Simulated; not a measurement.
# Band gap in an electric field: 1T-HgBr₂ bilayer, AB

Runs of 1T-HgBr₂ bilayer, AB, by LDA; each point is a run of its own. Spin–orbit coupling is left out.

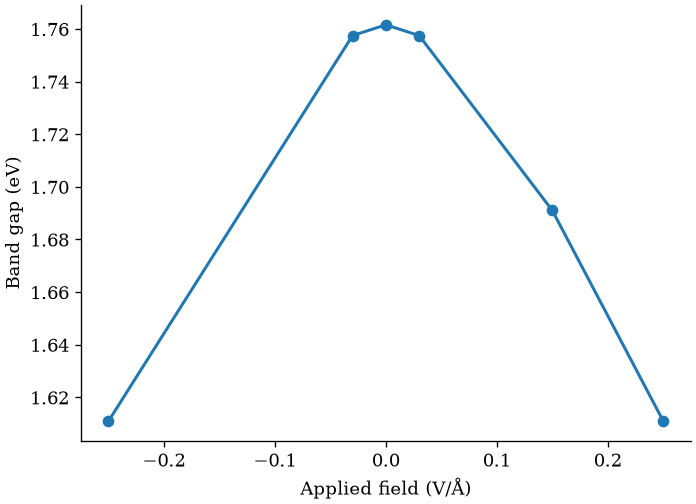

Without a field the gap is 1.76 eV; at -0.25 V/Å it is 1.61 eV.

| Applied field (V/Å) | Band gap (eV) |
| --- | --- |
| −0.25 | 1.61 |
| −0.03 | 1.76 |
| 0 | 1.76 |
| 0.03 | 1.76 |
| 0.15 | 1.69 |
| 0.25 | 1.61 |

Unless a measurement is named, the values are calculated.

Wall times in the study that this comes from, which may hold more runs than are used here (LDA, HgBr2, 6 atoms, k-mesh 18×18×1, cutoff 420 eV), all on 4 threads of Arm Neoverse V2, shared host:

| run | runs | wall time |
| --- | --- | --- |
| SCF, bands and DOS | 2 | 30 to 31 s each |
| SCF and bands | 4 | 23 s each |
